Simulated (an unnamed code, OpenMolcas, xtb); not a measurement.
## How methods differ on C2H5FNSi (SMILES C=C[Si](N)F)

The species is C2H5FNSi (10 atoms), meant as a doublet with charge 0. SMILES: `C=C[Si](N)F`. The shape is that of a PBE0-D4/def2-TZVP optimisation. This is one conformer, not always the lowest.

| atom | x (Å) | y (Å) | z (Å) |
| --- | --- | --- | --- |
| C | -0.7383 | 1.1812 | -0.9419 |
| C | -0.6742 | -0.1504 | -0.9170 |
| Si | 0.6660 | -1.0766 | -0.0462 |
| N | 1.1603 | -0.1870 | 1.3167 |
| F | 0.0867 | -2.5443 | 0.2863 |
| H | -1.5125 | 1.7116 | -1.4891 |
| H | -0.0139 | 1.7954 | -0.4146 |
| H | -1.4083 | -0.7215 | -1.4822 |
| H | 2.0166 | -0.3825 | 1.8061 |
| H | 0.5009 | 0.3229 | 1.8849 |

Each level gives the energy change with the C2–Si3 bond stretched from 1.847 to 2.401 Å (eV). The values are calculated.

| level | kind | program | value (eV) | CPU time (all runs) |
| --- | --- | --- | --- | --- |
| GFN2-xTB | semi-empirical | xtb | 1.23 | — |
| GFN1-xTB | semi-empirical | xtb | 0.83 | — |
| USVWN5/6-31G* (spherical functions) | LDA | OpenMolcas | 1.37 | — |
| U-revPBE/6-31G* (spherical functions) | GGA | unnamed code | 1.12 | 18 s |
| UM06-L/6-31G* (spherical functions) | meta-GGA | OpenMolcas | 1.33 | — |
| UM06-2X/6-31G* (spherical functions) | hybrid meta-GGA | OpenMolcas | 1.42 | — |
| U-wB97M-V/6-31G* (spherical functions) | range-separated hybrid | unnamed code | 1.38 | 4.3 min |
| UB2PLYP/6-31G* (spherical functions) | double hybrid | unnamed code | 1.33 | 34 s |
| RPA@PBE/6-31G* (spherical functions) | RPA | unnamed code | 1.24 | 31 s |
| UMP2/6-31G* (spherical functions) | perturbation theory | unnamed code | 1.53 | 9.1 s |

The first shape isn't each level's own minimum. The values span 0.83 to 1.53 eV. Spin contamination of the reference (⟨S²⟩ at least 0.1 too high) touches UMP2/6-31G* (up to 0.19 too high). Times are those of the runs behind each value, whatever else they computed, on shared processors of several kinds: orders of magnitude only.

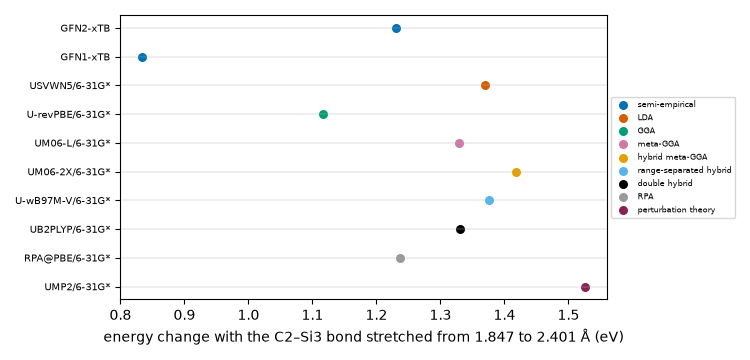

The values of the table, level by level.

Hardware for the timed runs behind this: one thread of Arm Neoverse V2 or Intel Xeon 6975P-C (Granite Rapids). The hosts were shared with other jobs. The unnamed code was a development build.
